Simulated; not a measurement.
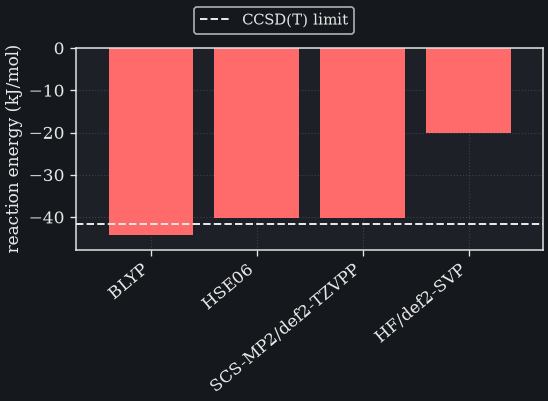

Electronic reaction energy of ZnNH₃ ([NH2][ZnH]) + C₂H₉GeN (CC[NH][GeH3]) → C₂H₇NZn (C[CH2][Zn][NH2]) + GeNH₅ ([NH2][GeH3]) (SMILES in brackets) at several levels (functionals in def2-TZVPP unless a basis is named), isolated molecules at PBE0-D4 triple-zeta geometries, minima by their frequencies, no zero-point or thermal terms. The line is frozen-core CCSD(T) at the basis limit (MP2 extrapolated from triple and quadruple zeta, plus CCSD(T) less MP2 in a smaller set). Choice of cores on heavy atoms: Zn/Cu 3s3p. The distance of SCS-MP2/def2-TZVPP and HF/def2-SVP to the limit includes basis error.

> Which level comes closest to the line (CCSD(T) limit), and which misses most?

Closest HSE06 (−40.3 kJ/mol), against −41.7 kJ/mol; farthest HF/def2-SVP (−20.2 kJ/mol).

> Give the values.

```
             level  kJ/mol  less CCSD(T) limit
              BLYP   −44.2                −2.5
             HSE06   −40.3                 1.4
SCS-MP2/def2-TZVPP   −40.1                 1.6
       HF/def2-SVP   −20.2                21.5
     CCSD(T) limit   −41.7                 0.0
```

Note: no scalar relativity up to krypton; outer-core shells are correlated without core-valence functions, which makes the correlated values less sure; one conformer of each flexible molecule.
